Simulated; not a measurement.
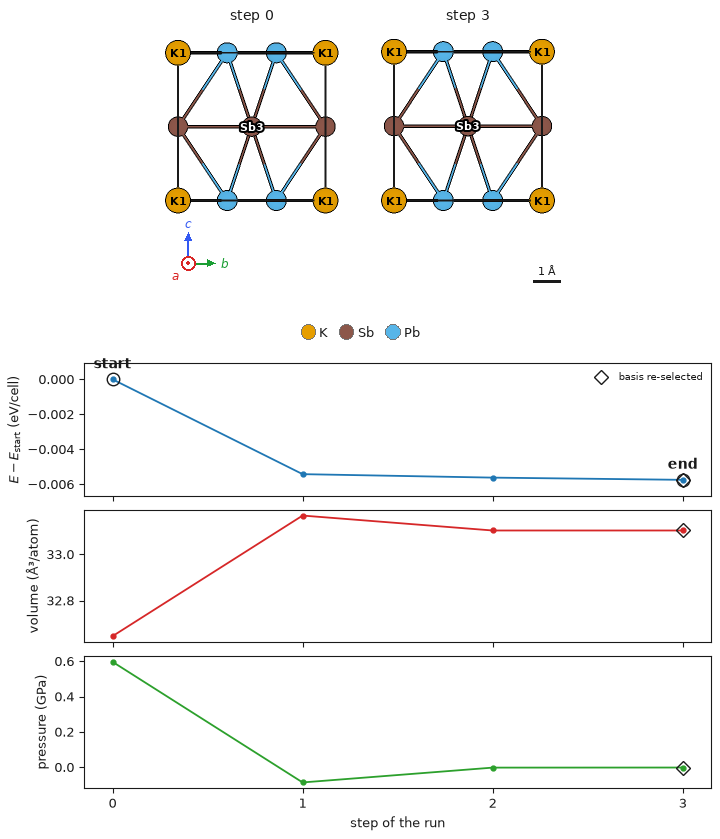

First and last geometry of a relaxation of a crystal of KSb3Pb2 (built on the ScCo3B2-191 type type), with the history of the run. Style: ball-and-stick. Shown: the cell of the calculation, along the a axis.

Theory: DFT, r2SCAN+rVV10, plane waves, PAW. Settings: plane-wave cutoff 500 eV; k-point mesh 6 × 6 × 6; occupations fermi dirac; smearing width 0.03 eV; no spin polarisation; cell and atoms relaxed; force threshold 0.01 eV/Å; at most 120 steps.

> What do the curves and the structures tell?

It converged. The atoms keep their places relative to the cell (all moves are under 0.005 Å). Cell: a = b 6.389 → 6.409 Å (+0.3 %), c 5.542 → 5.584 Å (+0.8 %). Volume +1.4 %. Near-neighbour distances that change, for instance: Pb–Sb 3.329 → 3.349 Å, K–Pb 3.688 → 3.700 Å, Sb–Sb 3.194 → 3.204 Å. The space group stays P6/mmm (No. 191). After 2 accepted moves (3 points after the start) the energy has fallen by 5.7 meV per cell of the calculation. All forces vanish by symmetry, so only the cell relaxes. Pressure: 0.60 GPa at the start and 0.00 GPa at the end. The SCF was repeated once at an unchanged geometry on a basis and grid sized afresh for the cell, which shifted the energy by 0.1 meV per cell of the calculation at most.

| step | E − E(0), meV/atom | pressure, GPa | volume, Å³/atom | note |
| --- | --- | --- | --- | --- |
| 0 | 0.00 | 0.60 | 32.646 |  |
| 1 | -0.90 | -0.09 | 33.168 |  |
| 2 | -0.94 | 0.00 | 33.103 |  |
| 3 | -0.96 | 0.00 | 33.103 | same geometry, new basis |

The r2SCAN+rVV10 relaxation behind this (6 atoms in its input) took 75 s of wall time on 2 threads of Arm Neoverse V2, with a peak memory of 1.3 GiB. Command: `dft run input.yaml --threads 2 --pin off --max-ram 2211MiB --backend cpu --events-out ev --progress --plain --runs-dir out`. The host was shared with other jobs. The program was a development build.
